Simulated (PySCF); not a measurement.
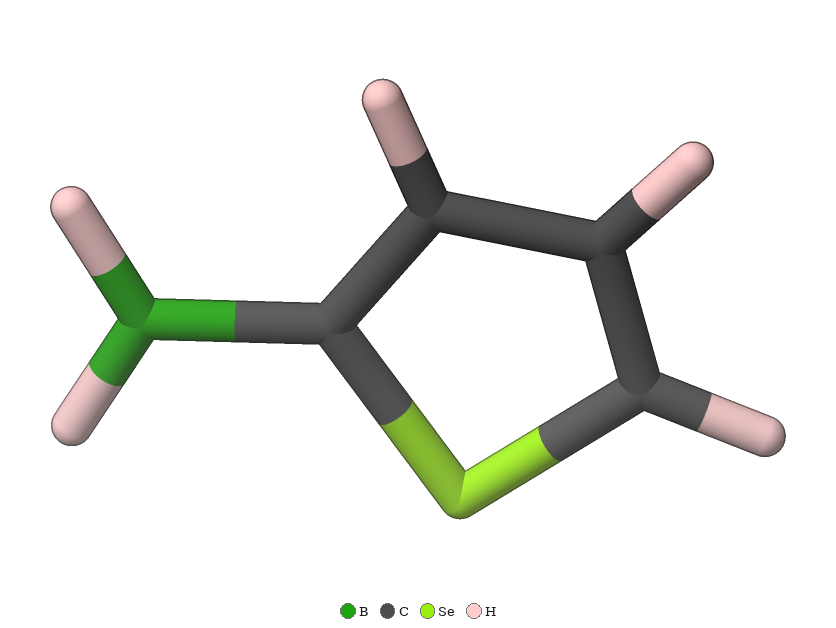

The geometry was computed by an optimisation with GFN2-xTB. No frequency run is at hand to confirm it as a minimum. Level of theory: B3LYP/def2-SVPD, gas phase (PySCF 2.14.0). Excitations: vertical, linear response.

Predict the main results.

The species is C4H5BSe (`Bc1ccc[se]1`).
- dipole moment: 1.98 D
- HOMO energy (Kohn–Sham orbital): −7.04 eV
- LUMO energy (Kohn–Sham orbital): −2.32 eV
- HOMO–LUMO gap: 4.72 eV
- mean static polarisability: 87.8 bohr³
- lowest vertical singlet excitation: 4.21 eV
- its oscillator strength: 0.057
- brightest of the 8 lowest singlets: 4.65 eV
- its oscillator strength: 0.22

The geometry is semi-empirical. Around B, Se such bond lengths and angles can be off by a tenth of an ångström or more and by several degrees, and values that hang on the shape move with them.

Time and hardware: the TDDFT B3LYP/def2-SVPD run behind this (11 atoms in its input) took 21 s of wall time on one thread (processor not recorded).
